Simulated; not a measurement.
# CH4BSi: molecular dynamics (part 1 of 2)

System: CH4BSi, multiplicity 2.
Method: UKS BLYP/def2-SVP.

It belongs to a series of runs on one base structure; here: dynamics from the start. Figures and captions count atoms from 1; the log counts them from 0 in places.

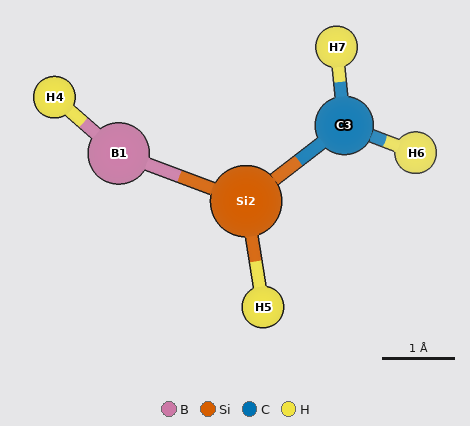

The input geometry (ball-and-stick view, seen on its broad side; atoms are numbered from 1 in the order of the input). Bond lengths as drawn: B–H 1.20 Å, B–Si 1.91 Å, C–H 1.10 Å, C–Si 1.76 Å and H–Si 1.50 Å.

## Input
```yaml
crystal:
  periodic: [false, false, false]
  atoms:
    - { symbol: B, position_ang: [-1.772768, 0.088264, -0.650648] }
    - { symbol: Si, position_ang: [0.136107, 0.012754, -0.677468] }
    - { symbol: C, position_ang: [1.026891, -0.103825, 0.837374] }
    - { symbol: H, position_ang: [-2.877082, -0.250367, -0.321862] }
    - { symbol: H, position_ang: [0.873159, 0.467338, -1.897331] }
    - { symbol: H, position_ang: [2.071723, 0.23179, 0.944934] }
    - { symbol: H, position_ang: [0.541989, -0.445944, 1.765001] }
magnetization:
  spin_polarized: true
  initial_magnetization: 1
basis:
  gaussian: { orbitals: def2-SVP }
hamiltonian:
  xc: blyp
md:
  timestep: 1.0
  n_steps: 100
  ensemble: nve
  temperature: 2000.0
  initial_velocities: maxwell_boltzmann
  seed: 975955
```

Run on 1 thread of an x86-64 CPU, shared host.

Launched with:
```bash
dft run input.yaml --threads 1 --pin off --max-ram 2048MiB --backend cpu --events-out ev --progress --plain --runs-dir out
```

## What the program printed
```
Engine: dft, x86_64-unknown-linux-gnu
Functional definition: BLYP
  parameter beta = 0.0042
  parameter a = 0.04918
  parameter b = 0.132
  parameter c = 0.2533
  parameter d = 0.349
  exchange = b88_x(beta = beta)
  correlation = lyp_c(a = a, b = b, c = c, d = d)
740 factors; their error is unknown
mean field evaluation 1: about -9634.3791 eV, gradient 4.6e1 eV
mean field evaluation 2: about -9529.7658 eV, gradient 1.0e2 eV
mean field evaluation 4: about -9627.3847 eV, gradient 4.6e1 eV
mean field evaluation 8: about -9646.9488 eV, gradient 6.4e-1 eV
mean field evaluation 16: about -9646.9066 eV, gradient 2.7e-3 eV
mean field evaluation 32: about -9646.6157 eV, gradient 2.6e0 eV
mean field -9646.90656371 eV, -354.5172773080 hartree, gradient 2.5e-5 eV, S^2 0.762923; 6 other end points of the search recorded, 0 dependent functions left out
the calculation of the forces begins
reference -9646.90686576 eV, -354.5172884085 hartree; 15, 14 occupied and 51, 52 virtual orbitals, 740 factors
md step     0: t =     0.00 fs  T =  2000.0 K  F+E_penalty+E_count = -9646.90656371 eV  E_kin = 1.292600 eV  conserved = -9645.61396372 eV  (110 SCF iters)
these checks for a lower state are left out or cut short: starts, cluster_reference, orbital_swaps, neighbouring_geometries, increment
740 factors; their error is unknown
mean field -9646.85668956 eV, -354.5154444669 hartree, gradient 1.1e-5 eV, S^2 0.769316; 0 other end points of the search recorded, 0 dependent functions left out
the calculation of the forces begins
reference -9646.85699221 eV, -354.5154555893 hartree; 15, 14 occupied and 51, 52 virtual orbitals, 740 factors
md step     1: t =     1.00 fs  T =  1926.6 K  F+E_penalty+E_count = -9646.85668956 eV  E_kin = 1.245132 eV  conserved = -9645.61155738 eV  (39 SCF iters)
[... from here on the SCF iterations and repeated set-up lines of each step are left out, up to the last step ...]
md step     2: t =     2.00 fs  T =  1752.8 K  F+E_penalty+E_count = -9646.74029276 eV  E_kin = 1.132849 eV  conserved = -9645.60744401 eV  (41 SCF iters)
md step     3: t =     3.00 fs  T =  1571.1 K  F+E_penalty+E_count = -9646.62006218 eV  E_kin = 1.015373 eV  conserved = -9645.60468959 eV  (40 SCF iters)
md step     4: t =     4.00 fs  T =  1447.0 K  F+E_penalty+E_count = -9646.53947528 eV  E_kin = 0.935173 eV  conserved = -9645.60430252 eV  (40 SCF iters)
md step     5: t =     5.00 fs  T =  1390.1 K  F+E_penalty+E_count = -9646.50450460 eV  E_kin = 0.898429 eV  conserved = -9645.60607528 eV  (40 SCF iters)
md step     6: t =     6.00 fs  T =  1358.4 K  F+E_penalty+E_count = -9646.48675963 eV  E_kin = 0.877904 eV  conserved = -9645.60885569 eV  (40 SCF iters)
md step     7: t =     7.00 fs  T =  1288.4 K  F+E_penalty+E_count = -9646.44317729 eV  E_kin = 0.832684 eV  conserved = -9645.61049293 eV  (39 SCF iters)
md step     8: t =     8.00 fs  T =  1146.5 K  F+E_penalty+E_count = -9646.34990796 eV  E_kin = 0.740985 eV  conserved = -9645.60892248 eV  (39 SCF iters)
md step     9: t =     9.00 fs  T =   970.3 K  F+E_penalty+E_count = -9646.23167892 eV  E_kin = 0.627075 eV  conserved = -9645.60460360 eV  (40 SCF iters)
md step    10: t =    10.00 fs  T =   847.5 K  F+E_penalty+E_count = -9646.15018985 eV  E_kin = 0.547722 eV  conserved = -9645.60246772 eV  (39 SCF iters)
md step    11: t =    11.00 fs  T =   816.2 K  F+E_penalty+E_count = -9646.13346007 eV  E_kin = 0.527505 eV  conserved = -9645.60595476 eV  (39 SCF iters)
md step    12: t =    12.00 fs  T =   812.0 K  F+E_penalty+E_count = -9646.13422549 eV  E_kin = 0.524781 eV  conserved = -9645.60944435 eV  (39 SCF iters)
md step    13: t =    13.00 fs  T =   764.5 K  F+E_penalty+E_count = -9646.10275736 eV  E_kin = 0.494117 eV  conserved = -9645.60863993 eV  (39 SCF iters)
md step    14: t =    14.00 fs  T =   683.8 K  F+E_penalty+E_count = -9646.04784940 eV  E_kin = 0.441912 eV  conserved = -9645.60593697 eV  (42 SCF iters)
md step    15: t =    15.00 fs  T =   625.5 K  F+E_penalty+E_count = -9646.00853679 eV  E_kin = 0.404247 eV  conserved = -9645.60428957 eV  (41 SCF iters)
md step    16: t =    16.00 fs  T =   628.5 K  F+E_penalty+E_count = -9646.01055700 eV  E_kin = 0.406185 eV  conserved = -9645.60437161 eV  (41 SCF iters)
md step    17: t =    17.00 fs  T =   694.6 K  F+E_penalty+E_count = -9646.05417029 eV  E_kin = 0.448895 eV  conserved = -9645.60527500 eV  (41 SCF iters)
md step    18: t =    18.00 fs  T =   805.5 K  F+E_penalty+E_count = -9646.12662245 eV  E_kin = 0.520586 eV  conserved = -9645.60603640 eV  (41 SCF iters)
md step    19: t =    19.00 fs  T =   940.3 K  F+E_penalty+E_count = -9646.21507513 eV  E_kin = 0.607725 eV  conserved = -9645.60735045 eV  (41 SCF iters)
md step    20: t =    20.00 fs  T =  1064.7 K  F+E_penalty+E_count = -9646.29789154 eV  E_kin = 0.688124 eV  conserved = -9645.60976772 eV  (39 SCF iters)
md step    21: t =    21.00 fs  T =  1132.8 K  F+E_penalty+E_count = -9646.34204534 eV  E_kin = 0.732123 eV  conserved = -9645.60992253 eV  (39 SCF iters)
md step    22: t =    22.00 fs  T =  1149.3 K  F+E_penalty+E_count = -9646.34888810 eV  E_kin = 0.742772 eV  conserved = -9645.60611595 eV  (40 SCF iters)
md step    23: t =    23.00 fs  T =  1186.7 K  F+E_penalty+E_count = -9646.37132817 eV  E_kin = 0.766952 eV  conserved = -9645.60437607 eV  (38 SCF iters)
md step    24: t =    24.00 fs  T =  1278.1 K  F+E_penalty+E_count = -9646.43371650 eV  E_kin = 0.826008 eV  conserved = -9645.60770840 eV  (38 SCF iters)
md step    25: t =    25.00 fs  T =  1362.1 K  F+E_penalty+E_count = -9646.49117254 eV  E_kin = 0.880330 eV  conserved = -9645.61084230 eV  (37 SCF iters)
md step    26: t =    26.00 fs  T =  1369.6 K  F+E_penalty+E_count = -9646.49622262 eV  E_kin = 0.885162 eV  conserved = -9645.61106109 eV  (38 SCF iters)
md step    27: t =    27.00 fs  T =  1287.0 K  F+E_penalty+E_count = -9646.44165731 eV  E_kin = 0.831775 eV  conserved = -9645.60988261 eV  (37 SCF iters)
md step    28: t =    28.00 fs  T =  1139.9 K  F+E_penalty+E_count = -9646.34489684 eV  E_kin = 0.736691 eV  conserved = -9645.60820593 eV  (35 SCF iters)
md step    29: t =    29.00 fs  T =   972.0 K  F+E_penalty+E_count = -9646.23412514 eV  E_kin = 0.628192 eV  conserved = -9645.60593345 eV  (34 SCF iters)
md step    30: t =    30.00 fs  T =   836.0 K  F+E_penalty+E_count = -9646.14491731 eV  E_kin = 0.540328 eV  conserved = -9645.60458938 eV  (34 SCF iters)
md step    31: t =    31.00 fs  T =   759.1 K  F+E_penalty+E_count = -9646.09663009 eV  E_kin = 0.490577 eV  conserved = -9645.60605346 eV  (34 SCF iters)
md step    32: t =    32.00 fs  T =   711.5 K  F+E_penalty+E_count = -9646.06853207 eV  E_kin = 0.459851 eV  conserved = -9645.60868115 eV  (33 SCF iters)
md step    33: t =    33.00 fs  T =   641.3 K  F+E_penalty+E_count = -9646.02391160 eV  E_kin = 0.414463 eV  conserved = -9645.60944849 eV  (32 SCF iters)
md step    34: t =    34.00 fs  T =   539.3 K  F+E_penalty+E_count = -9645.95548349 eV  E_kin = 0.348572 eV  conserved = -9645.60691178 eV  (34 SCF iters)
md step    35: t =    35.00 fs  T =   469.5 K  F+E_penalty+E_count = -9645.90615682 eV  E_kin = 0.303451 eV  conserved = -9645.60270598 eV  (32 SCF iters)
md step    36: t =    36.00 fs  T =   518.8 K  F+E_penalty+E_count = -9645.93793793 eV  E_kin = 0.335297 eV  conserved = -9645.60264052 eV  (34 SCF iters)
md step    37: t =    37.00 fs  T =   683.6 K  F+E_penalty+E_count = -9646.04987575 eV  E_kin = 0.441803 eV  conserved = -9645.60807285 eV  (35 SCF iters)
md step    38: t =    38.00 fs  T =   851.2 K  F+E_penalty+E_count = -9646.16230279 eV  E_kin = 0.550103 eV  conserved = -9645.61220000 eV  (36 SCF iters)
md step    39: t =    39.00 fs  T =   926.2 K  F+E_penalty+E_count = -9646.20986137 eV  E_kin = 0.598619 eV  conserved = -9645.61124215 eV  (38 SCF iters)
md step    40: t =    40.00 fs  T =   915.6 K  F+E_penalty+E_count = -9646.19973327 eV  E_kin = 0.591752 eV  conserved = -9645.60798090 eV  (38 SCF iters)
md step    41: t =    41.00 fs  T =   881.7 K  F+E_penalty+E_count = -9646.17610859 eV  E_kin = 0.569837 eV  conserved = -9645.60627170 eV  (38 SCF iters)
md step    42: t =    42.00 fs  T =   864.3 K  F+E_penalty+E_count = -9646.16483246 eV  E_kin = 0.558580 eV  conserved = -9645.60625275 eV  (38 SCF iters)
md step    43: t =    43.00 fs  T =   868.2 K  F+E_penalty+E_count = -9646.16743098 eV  E_kin = 0.561145 eV  conserved = -9645.60628575 eV  (39 SCF iters)
md step    44: t =    44.00 fs  T =   889.2 K  F+E_penalty+E_count = -9646.18148953 eV  E_kin = 0.574711 eV  conserved = -9645.60677878 eV  (40 SCF iters)
md step    45: t =    45.00 fs  T =   910.2 K  F+E_penalty+E_count = -9646.19693035 eV  E_kin = 0.588283 eV  conserved = -9645.60864778 eV  (40 SCF iters)
md step    46: t =    46.00 fs  T =   890.8 K  F+E_penalty+E_count = -9646.18612728 eV  E_kin = 0.575726 eV  conserved = -9645.61040172 eV  (39 SCF iters)
md step    47: t =    47.00 fs  T =   801.4 K  F+E_penalty+E_count = -9646.12692668 eV  E_kin = 0.517957 eV  conserved = -9645.60896964 eV  (40 SCF iters)
md step    48: t =    48.00 fs  T =   680.0 K  F+E_penalty+E_count = -9646.04411025 eV  E_kin = 0.439457 eV  conserved = -9645.60465279 eV  (40 SCF iters)
md step    49: t =    49.00 fs  T =   612.9 K  F+E_penalty+E_count = -9645.99939337 eV  E_kin = 0.396100 eV  conserved = -9645.60329384 eV  (42 SCF iters)
md step    50: t =    50.00 fs  T =   628.3 K  F+E_penalty+E_count = -9646.01253797 eV  E_kin = 0.406071 eV  conserved = -9645.60646648 eV  (42 SCF iters)
md step    51: t =    51.00 fs  T =   667.2 K  F+E_penalty+E_count = -9646.04019018 eV  E_kin = 0.431196 eV  conserved = -9645.60899430 eV  (42 SCF iters)
md step    52: t =    52.00 fs  T =   671.4 K  F+E_penalty+E_count = -9646.04286670 eV  E_kin = 0.433922 eV  conserved = -9645.60894422 eV  (41 SCF iters)
md step    53: t =    53.00 fs  T =   636.4 K  F+E_penalty+E_count = -9646.01860212 eV  E_kin = 0.411296 eV  conserved = -9645.60730619 eV  (40 SCF iters)
md step    54: t =    54.00 fs  T =   599.7 K  F+E_penalty+E_count = -9645.99267562 eV  E_kin = 0.387605 eV  conserved = -9645.60507019 eV  (40 SCF iters)
md step    55: t =    55.00 fs  T =   613.9 K  F+E_penalty+E_count = -9646.00047304 eV  E_kin = 0.396736 eV  conserved = -9645.60373748 eV  (89 SCF iters)
md step    56: t =    56.00 fs  T =   710.2 K  F+E_penalty+E_count = -9646.06349811 eV  E_kin = 0.459029 eV  conserved = -9645.60446945 eV  (40 SCF iters)
md step    57: t =    57.00 fs  T =   873.1 K  F+E_penalty+E_count = -9646.17132499 eV  E_kin = 0.564306 eV  conserved = -9645.60701856 eV  (40 SCF iters)
md step    58: t =    58.00 fs  T =  1043.9 K  F+E_penalty+E_count = -9646.28483129 eV  E_kin = 0.674693 eV  conserved = -9645.61013833 eV  (39 SCF iters)
md step    59: t =    59.00 fs  T =  1153.6 K  F+E_penalty+E_count = -9646.35707681 eV  E_kin = 0.745578 eV  conserved = -9645.61149849 eV  (39 SCF iters)
md step    60: t =    60.00 fs  T =  1178.2 K  F+E_penalty+E_count = -9646.37002424 eV  E_kin = 0.761448 eV  conserved = -9645.60857649 eV  (39 SCF iters)
md step    61: t =    61.00 fs  T =  1179.1 K  F+E_penalty+E_count = -9646.36610767 eV  E_kin = 0.762034 eV  conserved = -9645.60407344 eV  (40 SCF iters)
md step    62: t =    62.00 fs  T =  1237.3 K  F+E_penalty+E_count = -9646.40482744 eV  E_kin = 0.799688 eV  conserved = -9645.60513908 eV  (39 SCF iters)
md step    63: t =    63.00 fs  T =  1331.0 K  F+E_penalty+E_count = -9646.47042898 eV  E_kin = 0.860225 eV  conserved = -9645.61020420 eV  (39 SCF iters)
md step    64: t =    64.00 fs  T =  1363.2 K  F+E_penalty+E_count = -9646.49298360 eV  E_kin = 0.881053 eV  conserved = -9645.61193105 eV  (38 SCF iters)
md step    65: t =    65.00 fs  T =  1295.9 K  F+E_penalty+E_count = -9646.44699704 eV  E_kin = 0.837554 eV  conserved = -9645.60944279 eV  (38 SCF iters)
md step    66: t =    66.00 fs  T =  1179.0 K  F+E_penalty+E_count = -9646.36860396 eV  E_kin = 0.762013 eV  conserved = -9645.60659089 eV  (36 SCF iters)
md step    67: t =    67.00 fs  T =  1078.7 K  F+E_penalty+E_count = -9646.30270393 eV  E_kin = 0.697142 eV  conserved = -9645.60556212 eV  (37 SCF iters)
md step    68: t =    68.00 fs  T =  1025.2 K  F+E_penalty+E_count = -9646.26843155 eV  E_kin = 0.662589 eV  conserved = -9645.60584280 eV  (38 SCF iters)
md step    69: t =    69.00 fs  T =  1014.9 K  F+E_penalty+E_count = -9646.26284404 eV  E_kin = 0.655929 eV  conserved = -9645.60691533 eV  (38 SCF iters)
md step    70: t =    70.00 fs  T =  1020.8 K  F+E_penalty+E_count = -9646.26857261 eV  E_kin = 0.659743 eV  conserved = -9645.60882952 eV  (37 SCF iters)
md step    71: t =    71.00 fs  T =   997.9 K  F+E_penalty+E_count = -9646.25562470 eV  E_kin = 0.644946 eV  conserved = -9645.61067868 eV  (38 SCF iters)
md step    72: t =    72.00 fs  T =   908.3 K  F+E_penalty+E_count = -9646.19708927 eV  E_kin = 0.587036 eV  conserved = -9645.61005300 eV  (37 SCF iters)
md step    73: t =    73.00 fs  T =   769.5 K  F+E_penalty+E_count = -9646.10341199 eV  E_kin = 0.497331 eV  conserved = -9645.60608070 eV  (39 SCF iters)
md step    74: t =    74.00 fs  T =   660.8 K  F+E_penalty+E_count = -9646.03028286 eV  E_kin = 0.427052 eV  conserved = -9645.60323088 eV  (39 SCF iters)
md step    75: t =    75.00 fs  T =   638.4 K  F+E_penalty+E_count = -9646.01759386 eV  E_kin = 0.412598 eV  conserved = -9645.60499607 eV  (38 SCF iters)
md step    76: t =    76.00 fs  T =   674.7 K  F+E_penalty+E_count = -9646.04379953 eV  E_kin = 0.436040 eV  conserved = -9645.60775980 eV  (38 SCF iters)
md step    77: t =    77.00 fs  T =   712.9 K  F+E_penalty+E_count = -9646.06930960 eV  E_kin = 0.460753 eV  conserved = -9645.60855647 eV  (39 SCF iters)
md step    78: t =    78.00 fs  T =   731.1 K  F+E_penalty+E_count = -9646.08014758 eV  E_kin = 0.472534 eV  conserved = -9645.60761372 eV  (37 SCF iters)
md step    79: t =    79.00 fs  T =   747.4 K  F+E_penalty+E_count = -9646.08904628 eV  E_kin = 0.483034 eV  conserved = -9645.60601212 eV  (38 SCF iters)
md step    80: t =    80.00 fs  T =   796.3 K  F+E_penalty+E_count = -9646.11964281 eV  E_kin = 0.514630 eV  conserved = -9645.60501279 eV  (38 SCF iters)
md step    81: t =    81.00 fs  T =   899.7 K  F+E_penalty+E_count = -9646.18683110 eV  E_kin = 0.581460 eV  conserved = -9645.60537137 eV  (40 SCF iters)
md step    82: t =    82.00 fs  T =  1047.3 K  F+E_penalty+E_count = -9646.28402957 eV  E_kin = 0.676854 eV  conserved = -9645.60717563 eV  (40 SCF iters)
md step    83: t =    83.00 fs  T =  1193.5 K  F+E_penalty+E_count = -9646.38137778 eV  E_kin = 0.771369 eV  conserved = -9645.61000892 eV  (40 SCF iters)
md step    84: t =    84.00 fs  T =  1271.8 K  F+E_penalty+E_count = -9646.43430189 eV  E_kin = 0.821976 eV  conserved = -9645.61232578 eV  (40 SCF iters)
md step    85: t =    85.00 fs  T =  1236.7 K  F+E_penalty+E_count = -9646.41041965 eV  E_kin = 0.799288 eV  conserved = -9645.61113207 eV  (40 SCF iters)
md step    86: t =    86.00 fs  T =  1123.4 K  F+E_penalty+E_count = -9646.33212558 eV  E_kin = 0.726085 eV  conserved = -9645.60604038 eV  (40 SCF iters)
md step    87: t =    87.00 fs  T =  1037.8 K  F+E_penalty+E_count = -9646.27422444 eV  E_kin = 0.670719 eV  conserved = -9645.60350539 eV  (39 SCF iters)
md step    88: t =    88.00 fs  T =  1030.5 K  F+E_penalty+E_count = -9646.27317069 eV  E_kin = 0.665994 eV  conserved = -9645.60717649 eV  (40 SCF iters)
md step    89: t =    89.00 fs  T =  1034.4 K  F+E_penalty+E_count = -9646.27932541 eV  E_kin = 0.668537 eV  conserved = -9645.61078837 eV  (40 SCF iters)
md step    90: t =    90.00 fs  T =   972.4 K  F+E_penalty+E_count = -9646.23861639 eV  E_kin = 0.628493 eV  conserved = -9645.61012387 eV  (40 SCF iters)
md step    91: t =    91.00 fs  T =   849.0 K  F+E_penalty+E_count = -9646.15594785 eV  E_kin = 0.548694 eV  conserved = -9645.60725420 eV  (41 SCF iters)
md step    92: t =    92.00 fs  T =   722.4 K  F+E_penalty+E_count = -9646.07179457 eV  E_kin = 0.466901 eV  conserved = -9645.60489357 eV  (39 SCF iters)
md step    93: t =    93.00 fs  T =   646.1 K  F+E_penalty+E_count = -9646.02159113 eV  E_kin = 0.417559 eV  conserved = -9645.60403234 eV  (39 SCF iters)
md step    94: t =    94.00 fs  T =   639.7 K  F+E_penalty+E_count = -9646.01804927 eV  E_kin = 0.413439 eV  conserved = -9645.60461018 eV  (39 SCF iters)
md step    95: t =    95.00 fs  T =   688.5 K  F+E_penalty+E_count = -9646.05107507 eV  E_kin = 0.444966 eV  conserved = -9645.60610950 eV  (39 SCF iters)
md step    96: t =    96.00 fs  T =   755.7 K  F+E_penalty+E_count = -9646.09619975 eV  E_kin = 0.488412 eV  conserved = -9645.60778736 eV  (42 SCF iters)
md step    97: t =    97.00 fs  T =   801.1 K  F+E_penalty+E_count = -9646.12669561 eV  E_kin = 0.517755 eV  conserved = -9645.60894111 eV  (39 SCF iters)
md step    98: t =    98.00 fs  T =   801.5 K  F+E_penalty+E_count = -9646.12626556 eV  E_kin = 0.517994 eV  conserved = -9645.60827128 eV  (41 SCF iters)
md step    99: t =    99.00 fs  T =   778.4 K  F+E_penalty+E_count = -9646.10814792 eV  E_kin = 0.503055 eV  conserved = -9645.60509272 eV  (39 SCF iters)
these checks for a lower state are left out or cut short: starts, cluster_reference, orbital_swaps, neighbouring_geometries, increment
740 factors; their error is unknown
mean field -9646.11812110 eV, -354.4883025767 hartree, gradient 1.8e-5 eV, S^2 0.806794; 0 other end points of the search recorded, 0 dependent functions left out
the calculation of the forces begins
reference -9646.11842318 eV, -354.4883136778 hartree; 15, 14 occupied and 51, 52 virtual orbitals, 740 factors
740 factors; their error is unknown
mean field evaluation 864: about -9646.1181 eV, gradient 1.5e-3 eV
mean field -9646.11812110 eV, -354.4883025767 hartree, gradient 1.8e-5 eV, S^2 0.806794; 5 other end points of the search recorded, 0 dependent functions left out
the calculation of the forces begins
reference -9646.11842318 eV, -354.4883136778 hartree; 15, 14 occupied and 51, 52 virtual orbitals, 740 factors
md step   100: t =   100.00 fs  T =   796.1 K  F+E_penalty+E_count = -9646.11812110 eV  E_kin = 0.514530 eV  conserved = -9645.60359093 eV  (106 SCF iters)
```

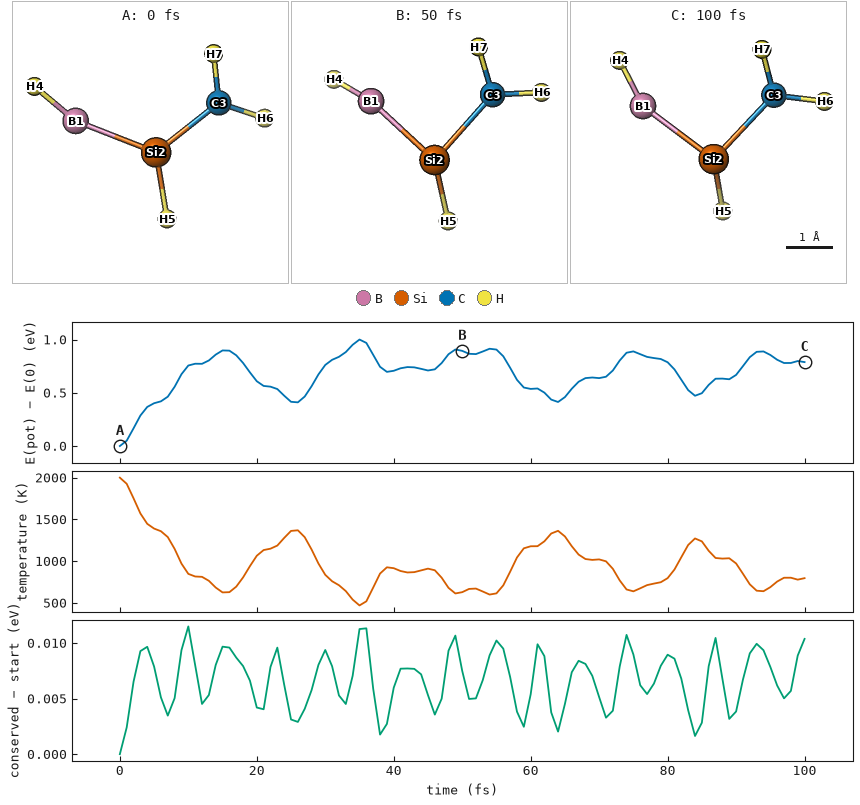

Frames of the molecular dynamics (ball-and-stick, seen on its broad side) above the curves, on which the letters mark them. The trajectory kept here has 101 frames over 100 fs. The temperature starts at 2000 K, ranges from 470 to 2000 K and averages 911 K over the second half. The potential energy ends 0.788 eV above its first value. The conserved quantity stays within 0.011 eV. After an unweighted best fit of the last frame on the first, the root-mean-square displacement is 0.35 Å.

Timing: the BLYP/def2-SVP dynamics run behind this (7 atoms in its input) took 4.1 min of wall time on one thread (processor not recorded). The program was a development build.
